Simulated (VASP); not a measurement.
## GaN: single-point calculation

- system: GaN (4 atoms in the cell)
- method: DFT, plane waves, PAW, settings varied from a PBE run (VASP 6.6.1)

The structure was built on a prototype by a generator. The geometry comes from this level: r2SCAN (a point of a series of strains).

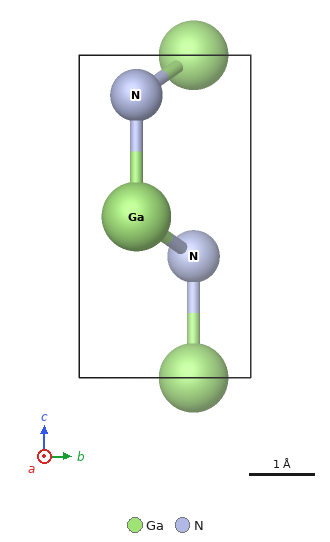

Fig. 1: The structure as given in the input (ball-and-stick view of the cell of the calculation, along the a axis). Near neighbours in the crystal (not all of them lie inside the picture): Ga has 4 N at 1.87 Å; N has 4 Ga at 1.87 Å.

INCAR:
```
ENCUT = 520.000000
SIGMA = 0.020000
EDIFF = 1.00e-07
GGA = PE
PREC = Accurate
IBRION = -1
ISIF = 2
ISMEAR = -1
NBANDS = 26
NELM = 120
NSW = 0
LASPH = .TRUE.
LCHARG = .FALSE.
LWAVE = .FALSE.
LREAL = .FALSE.
IVDW = 20
```

KPOINTS:
```
KPOINTS created by Atomic Simulation Environment
0
Gamma
12 12 6
0 0 0
```

POSCAR:
```
Ga N
 1.0000000000000000
     3.0558234010817764   -0.0000000000288674    0.0000000000000000
    -1.5279117005158882    2.6464206948302160    0.0000000000000000
     0.0000000000000000    0.0000000000000000    4.9762802200999996
 Ga  N
   2   2
Cartesian
  0.0000000000166667  1.7642804632105213 -0.0036375137309580
  1.5279117005492209  0.8821402315908270  2.4845025963190421
  0.0000000000166667  1.7642804632105213  1.8697425962684582
  1.5279117005492209  0.8821402315908270  4.3578827063184589
```

Launch command:
```bash
mpirun -np 1 vasp_std
```

OSZICAR:
```
N       E                     dE             d eps       ncg     rms          rms(c)
DAV:   1     0.277847355648E+03    0.27785E+03   -0.17684E+04  4472   0.268E+03
DAV:   2     0.572101438054E+01   -0.27213E+03   -0.25686E+03  4280   0.493E+02
DAV:   3    -0.270654758165E+02   -0.32786E+02   -0.32358E+02  4554   0.142E+02
DAV:   4    -0.281013019228E+02   -0.10358E+01   -0.10317E+01  4792   0.268E+01
DAV:   5    -0.281205733312E+02   -0.19271E-01   -0.19257E-01  4760   0.354E+00    0.117E+01
DAV:   6    -0.235319250503E+02    0.45886E+01   -0.98176E+00  6532   0.549E+01    0.312E+00
DAV:   7    -0.236475867286E+02   -0.11566E+00   -0.18634E+00  4200   0.969E+00    0.289E+00
DAV:   8    -0.236418542443E+02    0.57325E-02   -0.13129E-01  5520   0.646E+00    0.653E-01
DAV:   9    -0.236279216209E+02    0.13933E-01   -0.51370E-02  6258   0.442E+00    0.259E-01
DAV:  10    -0.236285748452E+02   -0.65322E-03   -0.42621E-03  4210   0.536E-01    0.824E-02
DAV:  11    -0.236285662370E+02    0.86082E-05   -0.49045E-04  6030   0.430E-01    0.167E-02
DAV:  12    -0.236285710423E+02   -0.48053E-05   -0.58344E-05  5782   0.101E-01    0.934E-03
DAV:  13    -0.236285720537E+02   -0.10114E-05   -0.75950E-06  5594   0.240E-02    0.137E-03
DAV:  14    -0.236285721836E+02   -0.12981E-06   -0.87504E-07  4720   0.640E-03    0.131E-03
DAV:  15    -0.236285721948E+02   -0.11280E-07   -0.46520E-08  2286   0.201E-03
   1 F= -.24912782E+02 E0= -.24912782E+02  d E =-.995305E-12
```

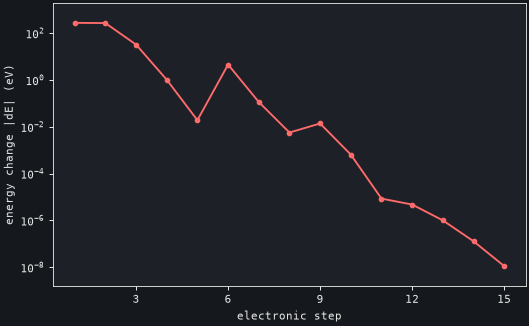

Fig. 2: Convergence of the self-consistent field: energy change |dE| against the electronic step. It takes 15 electronic steps. The density is held fixed in the first few steps, and dE rises again when its update begins.

Parts of OUTCAR:
```
k-points           NKPTS =     76   k-points in BZ     NKDIM =     76   number of bands    NBANDS=     26

   NELECT =      36.0000    total number of electrons

   dimension x,y,z NGX =    24 NGY =   24 NGZ =   40
   dimension x,y,z NGXF=    48 NGYF=   48 NGZF=   80

  energy-cutoff  :      520.00
  volume of cell :       40.24
      direct lattice vectors                 reciprocal lattice vectors
     3.055823401 -0.000000000  0.000000000     0.327244042  0.188934435  0.000000000
    -1.527911701  2.646420695  0.000000000     0.000000000  0.377868871  0.000000000
     0.000000000  0.000000000  4.976280220     0.000000000  0.000000000  0.200953314

 k-points in reciprocal lattice and weights: KPOINTS created by Atomic Simulation Env
   0.00000000  0.00000000  0.00000000       0.001
   0.08333333  0.00000000  0.00000000       0.007
   0.16666667  0.00000000  0.00000000       0.007
   0.25000000  0.00000000  0.00000000       0.007
   0.33333333  0.00000000  0.00000000       0.007
   0.41666667  0.00000000  0.00000000       0.007
   0.50000000  0.00000000  0.00000000       0.003
   0.08333333  0.08333333  0.00000000       0.007
   0.16666667  0.08333333  0.00000000       0.014
   0.25000000  0.08333333  0.00000000       0.014
   0.33333333  0.08333333  0.00000000       0.014
   0.41666667  0.08333333  0.00000000       0.014
   0.16666667  0.16666667  0.00000000       0.007
   0.25000000  0.16666667  0.00000000       0.014
   0.33333333  0.16666667  0.00000000       0.014
   0.41666667  0.16666667  0.00000000       0.007
   0.25000000  0.25000000  0.00000000       0.007
   0.33333333  0.25000000  0.00000000       0.014
   0.33333333  0.33333333  0.00000000       0.002
   0.00000000  0.00000000  0.16666667       0.002
   0.08333333  0.00000000  0.16666667       0.014
   0.16666667  0.00000000  0.16666667       0.014
   0.25000000  0.00000000  0.16666667       0.014
   0.33333333  0.00000000  0.16666667       0.014
   0.41666667  0.00000000  0.16666667       0.014
   0.50000000  0.00000000  0.16666667       0.007
   0.08333333  0.08333333  0.16666667       0.014
   0.16666667  0.08333333  0.16666667       0.028
   0.25000000  0.08333333  0.16666667       0.028
   0.33333333  0.08333333  0.16666667       0.028
   0.41666667  0.08333333  0.16666667       0.028
   0.16666667  0.16666667  0.16666667       0.014
   0.25000000  0.16666667  0.16666667       0.028
   0.33333333  0.16666667  0.16666667       0.028
   0.41666667  0.16666667  0.16666667       0.014
   0.25000000  0.25000000  0.16666667       0.014
   0.33333333  0.25000000  0.16666667       0.028
   0.33333333  0.33333333  0.16666667       0.005
   0.00000000  0.00000000  0.33333333       0.002
   0.08333333  0.00000000  0.33333333       0.014
   0.16666667  0.00000000  0.33333333       0.014
   0.25000000  0.00000000  0.33333333       0.014
   0.33333333  0.00000000  0.33333333       0.014
   0.41666667  0.00000000  0.33333333       0.014
   0.50000000  0.00000000  0.33333333       0.007
   0.08333333  0.08333333  0.33333333       0.014
   0.16666667  0.08333333  0.33333333       0.028
   0.25000000  0.08333333  0.33333333       0.028
   0.33333333  0.08333333  0.33333333       0.028
   0.41666667  0.08333333  0.33333333       0.028
   0.16666667  0.16666667  0.33333333       0.014
   0.25000000  0.16666667  0.33333333       0.028
   0.33333333  0.16666667  0.33333333       0.028
   0.41666667  0.16666667  0.33333333       0.014
   0.25000000  0.25000000  0.33333333       0.014
   0.33333333  0.25000000  0.33333333       0.028
   0.33333333  0.33333333  0.33333333       0.005
   0.00000000  0.00000000  0.50000000       0.001
   0.08333333  0.00000000  0.50000000       0.007
   0.16666667  0.00000000  0.50000000       0.007
   0.25000000  0.00000000  0.50000000       0.007
   0.33333333  0.00000000  0.50000000       0.007
   0.41666667  0.00000000  0.50000000       0.007
   0.50000000  0.00000000  0.50000000       0.003
   0.08333333  0.08333333  0.50000000       0.007
   0.16666667  0.08333333  0.50000000       0.014
   0.25000000  0.08333333  0.50000000       0.014
   0.33333333  0.08333333  0.50000000       0.014
   0.41666667  0.08333333  0.50000000       0.014
   0.16666667  0.16666667  0.50000000       0.007
   0.25000000  0.16666667  0.50000000       0.014
   0.33333333  0.16666667  0.50000000       0.014
   0.41666667  0.16666667  0.50000000       0.007
   0.25000000  0.25000000  0.50000000       0.007
   0.33333333  0.25000000  0.50000000       0.014
   0.33333333  0.33333333  0.50000000       0.002

 E-fermi :   7.2347

 k-point     1 :       0.0000    0.0000    0.0000
  band No.  band energies     occupation
      1     -10.3564      2.00000
      2      -9.0197      2.00000
      3      -6.8088      2.00000
      4      -6.7883      2.00000
      5      -6.7883      2.00000
      6      -6.6978      2.00000
      7      -6.6978      2.00000
      8      -6.4111      2.00000
      9      -6.4111      2.00000
     10      -6.2710      2.00000
     11      -6.2710      2.00000
     12      -5.0339      2.00000
     13      -1.1549      2.00000
     14       5.5977      2.00000
     15       5.5977      2.00000
     16       6.7431      2.00000
     17       6.8022      2.00000
     18       6.8022      2.00000
     19       9.5648      0.00000
     20      11.9045      0.00000
     21      16.7261      0.00000
     22      17.4339      0.00000
     23      17.4339      0.00000
     24      18.3759      0.00000
     25      19.4727      0.00000
     26      19.4727      0.00000

 k-point     2 :       0.0833    0.0000    0.0000
  band No.  band energies     occupation
      1     -10.2707      2.00000
      2      -8.9922      2.00000
      3      -6.8022      2.00000
      4      -6.7739      2.00000
      5      -6.7685      2.00000
      6      -6.6883      2.00000
      7      -6.6782      2.00000
      8      -6.4202      2.00000
      9      -6.4126      2.00000
     10      -6.2916      2.00000
     11      -6.2686      2.00000
     12      -4.9774      2.00000
     13      -1.0409      2.00000
     14       5.0465      2.00000
     15       5.4258      2.00000
     16       6.2291      2.00000
     17       6.6634      2.00000
     18       6.7302      2.00000
     19      10.0703      0.00000
     20      12.3533      0.00000
     21      16.4814      0.00000
     22      16.8984      0.00000
     23      17.6503      0.00000
     24      18.5148      0.00000
     25      19.0950      0.00000
     26      19.6535      0.00000

 k-point     3 :       0.1667    0.0000    0.0000
  band No.  band energies     occupation
      1     -10.0314      2.00000
      2      -8.9228      2.00000
      3      -6.7715      2.00000
      4      -6.7387      2.00000
      5      -6.7170      2.00000
      6      -6.6495      2.00000
      7      -6.6240      2.00000
      8      -6.4449      2.00000
      9      -6.4104      2.00000
     10      -6.3346      2.00000
     11      -6.2627      2.00000
     12      -4.8229      2.00000
     13      -0.7079      2.00000
     14       3.7660      2.00000
     15       4.9978      2.00000
     16       5.0998      2.00000
     17       6.4096      2.00000
     18       6.5202      2.00000
     19      10.9849      0.00000
     20      13.2099      0.00000
     21      15.5289      0.00000
     22      16.3529      0.00000
     23      18.1182      0.00000
     24      18.1257      0.00000
     25      19.1233      0.00000
     26      20.0475      0.00000

 k-point     4 :       0.2500    0.0000    0.0000
  band No.  band energies     occupation
      1      -9.6961      2.00000
      2      -8.8431      2.00000
      3      -6.7363      2.00000
      4      -6.7033      2.00000
      5      -6.6416      2.00000
      6      -6.5495      2.00000
      7      -6.5361      2.00000
      8      -6.4709      2.00000
      9      -6.3903      2.00000
     10      -6.3549      2.00000
     11      -6.2553      2.00000
     12      -4.6052      2.00000
     13      -0.1973      2.00000
     14       2.3079      2.00000
     15       3.8489      2.00000
     16       4.4800      2.00000
     17       5.9582      2.00000
     18       6.2229      2.00000
     19      11.8067      0.00000
     20      13.5071      0.00000
     21      14.6499      0.00000
     22      16.0378      0.00000
     23      17.8739      0.00000
     24      18.3539      0.00000
     25      18.9331      0.00000
     26      20.5677      0.00000

 k-point     5 :       0.3333    0.0000    0.0000
  band No.  band energies     occupation
      1      -9.3615      2.00000
      2      -8.7824      2.00000
      3      -6.7239      2.00000
      4      -6.6850      2.00000
      5      -6.5880      2.00000
      6      -6.4796      2.00000
      7      -6.4766      2.00000
      8      -6.4349      2.00000
      9      -6.3476      2.00000
     10      -6.2465      2.00000
     11      -6.1388      2.00000
     12      -4.4048      2.00000
     13       0.2603      2.00000
     14       1.1974      2.00000
     15       2.6566      2.00000
     16       4.0128      2.00000
     17       5.3130      2.00000
     18       5.9265      2.00000
     19      12.2416      0.00000
     20      13.3004      0.00000
     21      13.8501      0.00000
     22      16.1227      0.00000
     23      18.0178      0.00000
     24      18.1754      0.00000
     25      19.0867      0.00000
     26      21.2891      0.00000

 [... the levels of 70 k-points are left out ...]

 k-point    76 :       0.3333    0.3333    0.5000
  band No.  band energies     occupation
      1      -8.7565      2.00000
      2      -8.7565      2.00000
      3      -6.6273      2.00000
      4      -6.6273      2.00000
      5      -6.5972      2.00000
      6      -6.5972      2.00000
      7      -6.3886      2.00000
      8      -6.3886      2.00000
      9      -6.3557      2.00000
     10      -6.3557      2.00000
     11      -4.5237      2.00000
     12      -4.5237      2.00000
     13       0.0294      2.00000
     14       0.0294      2.00000
     15       1.9119      2.00000
     16       1.9119      2.00000
     17       5.0623      2.00000
     18       5.0623      2.00000
     19      13.9786      0.00000
     20      13.9786      0.00000
     21      14.4404      0.00000
     22      14.4404      0.00000
     23      16.9311      0.00000
     24      16.9311      0.00000
     25      21.4603      0.00000
     26      21.4603      0.00000

  Total       8.22149     8.22149     8.06032    -0.00000     0.00000    -0.00000
  in kB     327.31739   327.31739   320.90102    -0.00000     0.00000    -0.00000
  external pressure =      325.18 kB  Pullay stress =        0.00 kB

 POSITION                                       TOTAL-FORCE (eV/Angst)
 -----------------------------------------------------------------------------------
      0.00000      1.76428      4.97264         0.000000     -0.000000     -0.047498
      1.52791      0.88214      2.48450        -0.000000      0.000000     -0.047498
      0.00000      1.76428      1.86974         0.000000     -0.000000      0.047498
      1.52791      0.88214      4.35788         0.000000     -0.000000      0.047498
 -----------------------------------------------------------------------------------
    total drift:                               -0.000000     -0.000000      0.000087

  FREE ENERGIE OF THE ION-ELECTRON SYSTEM (eV)
  ---------------------------------------------------
  free  energy   TOTEN  =       -24.9127821101 eV

  energy  without entropy=      -24.9127821101  energy(sigma->0) =      -24.91278211
```

Results in brief:

- outcome: converged
- space group (tolerance 0.01 Å): P6₃mc (186)
- electrons treated: 36
- free energy: −24.9128 eV
- Fermi energy: 7.235 eV
- band gap: 2.76 eV
- pressure: 32.52 GPa
- largest force (length of the vector): 0.047 eV/Å
- hardware: 1 CPU thread, shared host
- wall time: 77 s
- peak memory: 0.21 GiB

Notes:

Settings chosen away from the usual ones: IVDW = 20. The cell is under a pressure of 33 GPa at this level, so it is not at its equilibrium volume.

Hardware: one MPI rank of Intel Xeon Platinum 8488C. The machine was shared with other jobs.
